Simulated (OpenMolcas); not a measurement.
**A workflow on CH (SMILES [CH])**

We compute a series of 9 runs (ROHF/6-31G**, CASSCF(5,5)/6-31G**, CASPT2(5,5)/6-31G**, CASPT2[IPEA 0](5,5)/6-31G**, SC-NEVPT2(5,5)/6-31G**, PC-NEVPT2(5,5)/6-31G**, MC-PDFT[tPBE](5,5)/6-31G**, MRCI(5,5)/6-31G**, and more) of CH. 

The calculation is run with OpenMolcas 26.06.

1 further run of the same task is left out (set aside as unsound or not needed).

## Step 1: The structure to begin with

The species is CH (2 atoms), meant as a doublet with charge 0. SMILES: `[CH]`. The C1–H2 distance was set to 2.229 Å, away from the relaxed value.

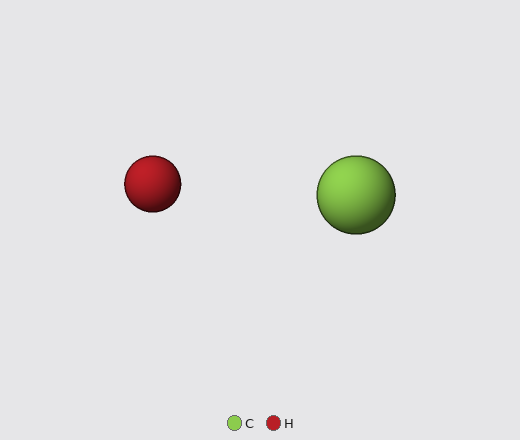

Viewed from a chosen angle; carbon green, hydrogen red.

## Step 2: A single-point energy at ROHF/6-31G(d,p) (spherical functions) (run 1)

The input, mol.xyz:

```xyz
2

C      0.000000     0.000000    -1.114360
H      0.000000     0.000000     1.114340
```

The input, step1.inp:

```
&GATEWAY
  BASLIB=$CurrDir
  COORD=mol.xyz
  BASIS=6-31Gss
  GROUP=NoSym

&SEWARD

&SCF
  UHF
  SPIN=2
  PRORBITALS=1 1

&RASSCF
  FILEORB=$Project.UnaOrb
  SPIN=2
  NACTEL=1 0 0
  INACTIVE=3
  RAS2=1
  OUTORBITALS=Canonical
  ORBLISTING=Nothing
```

The basis set 6-31G** is read from a file made from the Basis Set Exchange's data (not shown).

Started as:

```bash
$ export MOLCAS_MEM=1860
$ pymolcas step1.inp > step1.log
```

Standard output:

```text
--- Start Module: gateway ---
[...]
--- Stop Module: gateway /rc=_RC_ALL_IS_WELL_ ---
[...]
      Basis functions           19
[...]
--- Start Module: scf ---
[...]
       Convergence after  29 Iterations
[...]
::    Total SCF energy                                -38.1592471412
[...]
      Total spin, S                                     0.8628861485
[...]
--- Stop Module: scf /rc=_RC_ALL_IS_WELL_ ---
[...]
--- Start Module: rasscf ---
[...]
      Number of active orbitals                  1
[...]
      Spin quantum number                      0.5
[...]
      Active orbitals                            1
[...]
      Number of CSFs                             1
[...]
      Number of root(s) required                 1
[...]
      Convergence after 10 iterations
[...]
      printout of CI-coefficients larger than  0.05 for root  1
      energy=     -38.103581
      conf/sym  1     Coeff  Weight
             1  u   1.00000 1.00000
      Natural orbitals and occupation numbers for root  1
      sym 1:   1.000000
      ************************************************************************************************************************
      *                                                    Final results                                                     *
[...]
::    RASSCF root number  1 Total energy:    -38.10358076
[...]
      Total electronic charge=    7.000000
      Total            charge=   -0.000000
[...]
      Dipole Moment (debye):
      Origin of the operator (angstrom)=    0.0000    0.0000   -0.9417
                   X=  2.5914E-15               Y= -1.6642E-15               Z= -1.2092E+00           Total=  1.2092E+00
      Quadrupole Moment (debye*angstrom):
[...]
--- Stop Module: rasscf /rc=_RC_ALL_IS_WELL_ ---
[...]
```

Wall time 2.9 s (1 thread of Intel Xeon Platinum 8375C at 2.90GHz (Ice Lake), shared host); peak memory 0.37 GiB.

## Step 3: The energy at CASSCF(5,5)/6-31G(d,p) (spherical functions) (run 2)

mol.xyz is that of step 2.

The input, step2.input:

```
>>> EXPORT MOLCAS_PRINT=2

&GATEWAY
  BasLib=$CurrDir
  Coord=mol.xyz
  Basis=6-31Gss
  Group=NoSym

&SEWARD

&RASSCF
  FileOrb=$CurrDir/step1.RasOrb
  Spin=2
  Nactel=5 0 0
  Inactive=1
  Ras2=5
  OrbListing=Nothing
  OrbAppear=Compact
```

The basis set 6-31G** is read from a file made from the Basis Set Exchange's data (not shown).

Started as:

```bash
$ export MOLCAS_MEM=1860
$ pymolcas step2.input > step2.log
```

Standard output:

```text
--- Start Module: gateway ---
[...]
--- Stop Module: gateway /rc=_RC_ALL_IS_WELL_ ---
--- Start Module: seward ---
[...]
      Basis functions           19
--- Stop Module: seward /rc=_RC_ALL_IS_WELL_ ---
--- Start Module: rasscf ---
[...]
      Number of active orbitals                  5
[...]
      Spin quantum number                      0.5
[...]
      Active orbitals                            5
[...]
      Number of CSFs                            75
[...]
      Number of root(s) required                 1
[...]
      Convergence after 10 iterations
[...]
      printout of CI-coefficients larger than  0.05 for root  1
      energy=     -38.210128
      conf/sym  11111     Coeff  Weight
             1  22u00  -0.85641 0.73345
             7  2ud0u  -0.23408 0.05480
            17  2uu0d  -0.13366 0.01786
            33  20u02  -0.41035 0.16839
            38  02u20  -0.12814 0.01642
            75  00u22  -0.06196 0.00384
      Natural orbitals and occupation numbers for root  1
      sym 1:   1.952138   1.578195   1.000000   0.048910   0.420757
      ************************************************************************************************************************
      *                                                    Final results                                                     *
[...]
::    RASSCF root number  1 Total energy:    -38.21012773
[...]
      Total electronic charge=    7.000000
      Total            charge=   -0.000000
[...]
      Dipole Moment (debye):
      Origin of the operator (angstrom)=    0.0000    0.0000   -0.9417
                   X=  4.4343E-15               Y= -5.1222E-15               Z= -2.4020E-01           Total=  2.4020E-01
      Quadrupole Moment (debye*angstrom):
[...]
--- Stop Module: rasscf /rc=_RC_ALL_IS_WELL_ ---
[...]
```

Wall time 2 s (1 thread of Intel Xeon Platinum 8375C at 2.90GHz (Ice Lake), shared host); peak memory 0.37 GiB.

Runs 3 to 4 aren't shown in full; the table further down has their settings and results.

## Step 4: A single-point energy at SC-NEVPT2(5,5)/6-31G(d,p) (spherical functions) (run 5)

mol.xyz is that of step 3.

The input, step5.inp:

```
* CH NEVPT2

&GATEWAY
 BasLib = $CurrDir
 Coord = mol.xyz
 Basis = 6-31Gss
 Group = NoSym

&SEWARD

&RASSCF
 FileOrb = $CurrDir/step2.RasOrb
 Spin = 2
 Nactel = 5 0 0
 Inactive = 1
 Ras2 = 5
 OrbListing = Nothing
 OrbAppear = Compact

&CASPT2
 SC-NEVPT2
 Frozen = 1
```

The basis set 6-31G** is read from a file made from the Basis Set Exchange's data (not shown).

Started as:

```bash
$ export MOLCAS_MEM=1860
$ pymolcas step5.inp > step5.log
```

Standard output:

```text
--- Start Module: gateway ---
[...]
--- Stop Module: gateway /rc=_RC_ALL_IS_WELL_ ---
[...]
      Basis functions           19
[...]
--- Start Module: rasscf ---
[...]
      Number of active orbitals                  5
[...]
      Spin quantum number                      0.5
[...]
      Active orbitals                            5
[...]
      Number of CSFs                            75
[...]
      Number of root(s) required                 1
[...]
      Convergence after  4 iterations
[...]
      printout of CI-coefficients larger than  0.05 for root  1
      energy=     -38.210128
      conf/sym  11111     Coeff  Weight
             1  22u00  -0.85641 0.73345
             7  2ud0u  -0.23408 0.05480
            17  2uu0d  -0.13366 0.01786
            33  20u02  -0.41035 0.16839
            38  02u20  -0.12814 0.01642
            75  00u22  -0.06196 0.00384
      Natural orbitals and occupation numbers for root  1
      sym 1:   1.952137   1.578195   1.000000   0.048910   0.420757
      ************************************************************************************************************************
      *                                                    Final results                                                     *
[...]
::    RASSCF root number  1 Total energy:    -38.21012773
[...]
      Total electronic charge=    7.000000
      Total            charge=   -0.000000
[...]
      Dipole Moment (debye):
      Origin of the operator (angstrom)=    0.0000    0.0000   -0.9417
                   X=  1.2165E-15               Y= -3.1490E-15               Z= -2.4019E-01           Total=  2.4019E-01
      Quadrupole Moment (debye*angstrom):
[...]
--- Stop Module: rasscf /rc=_RC_ALL_IS_WELL_ ---
--- Start Module: caspt2 ---
[...]
 ###    WARNING: User changed nr of frozen orbitals.                         ###
 ###############################################################################
[...]
      E2 (Variational):          -0.0448813652
[...]
      E2 (Variational):          -0.0446311519
      Total energy:             -38.2547588783
[...]
      Reference weight:           0.98520
[...]
::    SC-NEVPT2 Root  1     Total energy:    -38.25475888
[...]
--- Stop Module: caspt2 /rc=_RC_ALL_IS_WELL_ ---
[...]
```

Wall time 2 s (1 thread of Intel Xeon Platinum 8375C at 2.90GHz (Ice Lake), shared host); peak memory 0.37 GiB.

Runs 6 to 8 aren't shown in full; the table further down has their settings and results.

## Step 5: The energy at MRACPF(5,5)/6-31G(d,p) (spherical functions) (run 9)

mol.xyz is that of step 4.

The input, step9.inp:

```
&GATEWAY
 BasLib=$CurrDir
 Coord=mol.xyz
 Basis=6-31Gss
 Group=NoSym

&SEWARD

&RASSCF
 FileOrb=$CurrDir/step2.RasOrb
 Spin=2
 Nactel=5 0 0
 Inactive=1
 Ras2=5
 OrbListing=Nothing
 OrbAppear=Compact

&MOTRA
 LumOrb
 Frozen=1

&GUGA
 Electrons=5
 Spin=2
 Inactive=0
 Active=5
 CIAll=1

&MRCI
 ACPF
```

The basis set 6-31G** is read from a file made from the Basis Set Exchange's data (not shown).

Started as:

```bash
$ export MOLCAS_MEM=1860
$ pymolcas step9.inp > step9.log
```

Standard output:

```text
--- Start Module: gateway ---
[...]
--- Stop Module: gateway /rc=_RC_ALL_IS_WELL_ ---
[...]
      Basis functions           19
[...]
      Number of active orbitals                  5
[...]
      Spin quantum number                      0.5
[...]
      Active orbitals                            5
[...]
      Number of CSFs                            75
[...]
      Number of root(s) required                 1
[...]
      Convergence after  4 iterations
[...]
      printout of CI-coefficients larger than  0.05 for root  1
      energy=     -38.210128
      conf/sym  11111     Coeff  Weight
             1  22u00  -0.85641 0.73345
             7  2ud0u  -0.23408 0.05480
            17  2uu0d  -0.13366 0.01786
            33  20u02  -0.41035 0.16839
            38  02u20  -0.12814 0.01642
            75  00u22  -0.06196 0.00384
      Natural orbitals and occupation numbers for root  1
      sym 1:   1.952137   1.578195   1.000000   0.048910   0.420757
      ************************************************************************************************************************
      *                                                    Final results                                                     *
[...]
::    RASSCF root number  1 Total energy:    -38.21012773
[...]
      Dipole Moment (debye):
      Origin of the operator (angstrom)=    0.0000    0.0000   -0.9417
                   X=  1.2165E-15               Y= -3.1490E-15               Z= -2.4019E-01           Total=  2.4019E-01
      Quadrupole Moment (debye*angstrom):
[...]
      *** WARNING: Default frozen orbitals is overwritten by user input.
      *** Default values:   1
[...]
--- Start Module: guga ---
[...]
--- Stop Module: guga /rc=_RC_ALL_IS_WELL_ ---
--- Start Module: mrci ---
[...]
       USE THE DEFAULT ACPF G-VALUE GFAC=  0.40000000000000002
[...]
    MR ACPF CALCULATION.
[...]
            REFERENCE CI ENERGY:   -38.21012773
[...]
        ACPF CORRELATION ENERGY:    -0.05779141
                    ACPF ENERGY:   -38.26791914
[...]
      Total electronic charge=    7.000000
      Total            charge=    0.000000
[...]
  ACPF State   1     Total energy:    -38.26791914
[...]
--- Stop Module: mrci /rc=_RC_ALL_IS_WELL_ ---
[...]
```

Run time: 2.2 s. Hardware: 1 thread of Intel Xeon Platinum 8375C at 2.90GHz (Ice Lake), shared host; peak memory 0.37 GiB.

## Step 6: The series

| run | level | active rule | inactive | energy (Eh) | dipole moment (D) of the reference | wall time |
| --- | --- | --- | --- | --- | --- | --- |
| 1 | ROHF/6-31G** (spherical functions) | – | – | -38.103581 | 1.21 | 2.9 s |
| 2 | CASSCF(5,5)/6-31G** (spherical functions) | full valence | 1 | -38.210128 | 0.24 | 2 s |
| 3 | CASPT2(5,5)/6-31G** (spherical functions) | full valence | 1 | -38.256894 | 0.24 | 2 s |
| 4 | CASPT2[IPEA 0](5,5)/6-31G** (spherical functions) | full valence | 1 | -38.260267 | 0.24 | 2 s |
| 5 | SC-NEVPT2(5,5)/6-31G** (spherical functions) | full valence | 1 | -38.254759 | 0.24 | 2 s |
| 6 | PC-NEVPT2(5,5)/6-31G** (spherical functions) | full valence | 1 | -38.255009 | 0.24 | 1.9 s |
| 7 | MC-PDFT[tPBE](5,5)/6-31G** (spherical functions) | full valence | 1 | -38.301890 | 0.24 | 2.2 s |
| 8 | MRCI(5,5)/6-31G** (spherical functions) | full valence | 1 | -38.267066 | 0.24 | 2.1 s |
| 9 | MRACPF(5,5)/6-31G** (spherical functions) | full valence | 1 | -38.267919 | 0.24 | 2.2 s |

## Step 7: Outcome

| quantity | value |
| --- | --- |
| run 9, MRACPF(5,5)/6-31G**: total energy | -38.26792 Eh |
| run 9, MRACPF(5,5)/6-31G**: dipole moment (CASSCF density) | 0.24 D |

Below the ROHF energy at the same shape and in the same basis (6-31G**): CASSCF(5,5) -106.5 mEh; CASPT2(5,5) -153.3 mEh; CASPT2[IPEA 0](5,5) -156.7 mEh; SC-NEVPT2(5,5) -151.2 mEh; PC-NEVPT2(5,5) -151.4 mEh; MRCI(5,5) -163.5 mEh. Active-space methods hold only the correlation inside their space unless a perturbation or CI step follows. All runs together took 19 s, the longest 2.9 s.
